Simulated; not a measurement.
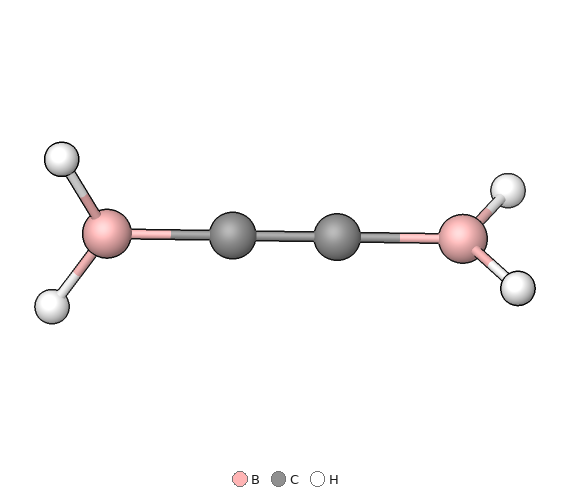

The computed structure is the end point of a PBE0-D4/def2-TZVP optimisation. No frequency run is at hand to confirm it as a minimum. Method: RKS PBE0-D4/def2-TZVPP.

Predict the main results.

The species is C₂H₄B₂.
- HOMO energy (Kohn–Sham orbital): −8.61 eV
- LUMO energy (Kohn–Sham orbital): −2.45 eV
- HOMO–LUMO gap: 6.16 eV
- dispersion correction: −9.1 kJ/mol

The PBE0-D4/def2-TZVPP run behind this (8 atoms in its input) took 1.8 s (wall time) on 2 threads of Arm Neoverse V2. The host was shared with other jobs. The program was a development build.
